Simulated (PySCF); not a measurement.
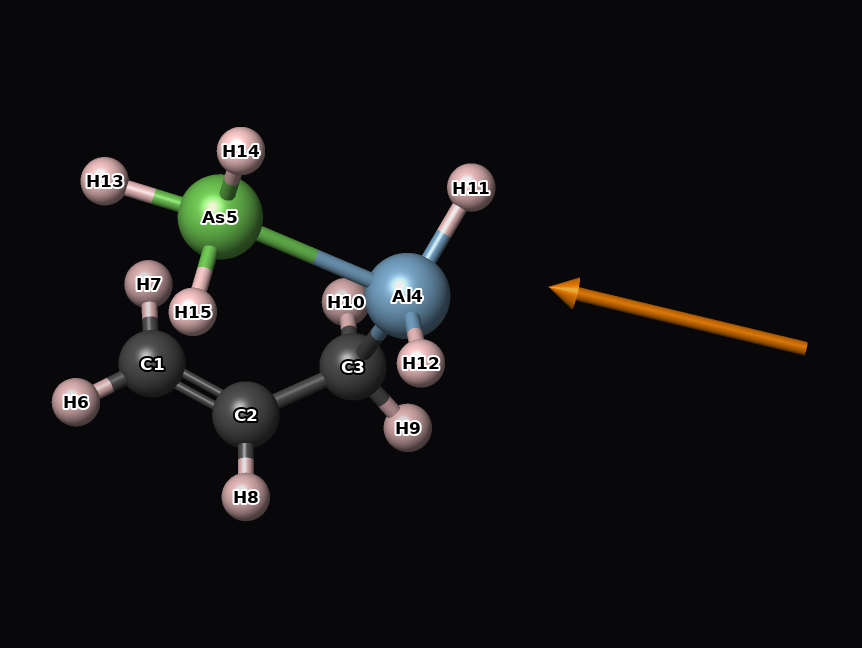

The arrow beside the molecule shows the direction of the dipole moment, from the negative to the positive end (its length means nothing). The geometry was computed by an optimisation with GFN2-xTB. No frequency run is at hand to confirm it as a minimum. Level of theory: PBE0/def2-SVPD, gas phase (PySCF 2.14.0).

How large is the dipole moment?

Answer. 2.17 D; it points from the side of H9 to the side of H13 (the outermost atoms at the two ends).

The geometry is semi-empirical. Around Al, As such bond lengths and angles can be off by a tenth of an ångström or more and by several degrees, and values that hang on the shape move with them.

Timing: the TDDFT PBE0/def2-SVPD run behind this (15 atoms in its input) took 38 s on one thread of Arm Neoverse V1, with a peak memory of 0.78 GiB. The host was shared with other jobs.
